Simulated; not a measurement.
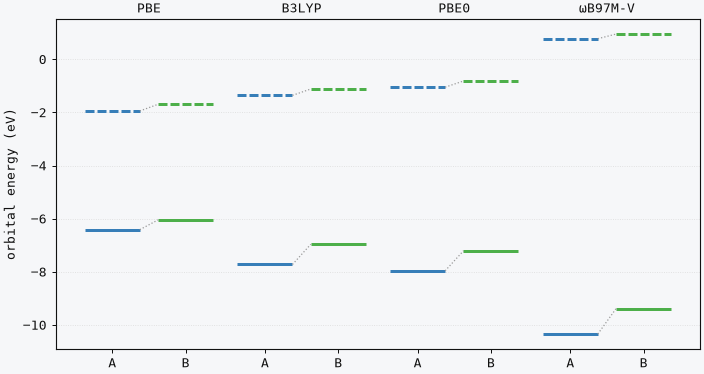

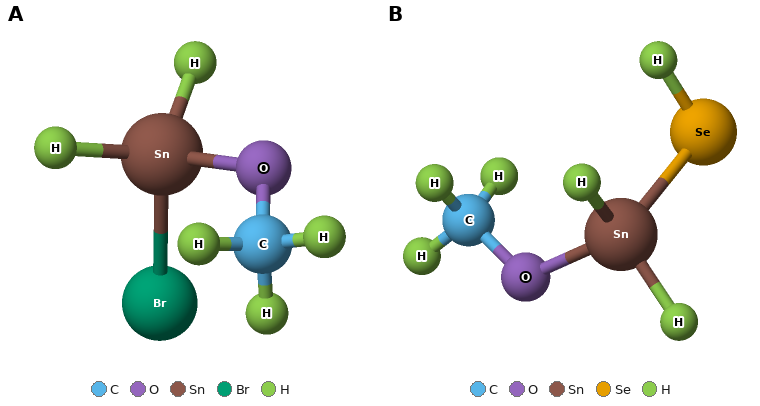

One change: A, CH₅BrOSn (SMILES C[O][SnH2][Br]), becomes B, CH₆OSeSn (SMILES C[O][SnH2][SeH]). Br on Sn is replaced by SeH. HOMO (solid) and LUMO (dashed) computed in def2-TZVPP at PBE0-D4/def2-TZVP geometries, both minima by their frequencies, gas phase. Empty levels above zero depend strongly on the basis.

**What does the change do to HOMO and LUMO?**

PBE: the HOMO rises by 0.37 eV, the LUMO rises by 0.25 eV, and the separation goes from 4.47 to 4.35 eV. B3LYP: the HOMO rises by 0.76 eV, the LUMO rises by 0.24 eV, and the separation goes from 6.37 to 5.84 eV. PBE0: the HOMO rises by 0.75 eV, the LUMO rises by 0.23 eV, and the separation goes from 6.91 to 6.39 eV. ωB97M-V: the HOMO rises by 0.96 eV, the LUMO rises by 0.18 eV, and the separation goes from 11.12 to 10.33 eV.

**Do the functionals agree on the effect?**

They agree on the direction for both levels; the HOMO shift lies between 0.37 and 0.96 eV and the LUMO shift between 0.18 and 0.25 eV, while the separations themselves differ by up to 6.6 eV between functionals.

Known limits of this run: core potentials past krypton; spin-orbit coupling is left out, and with Sn it can shift these values; one conformer of each flexible molecule.
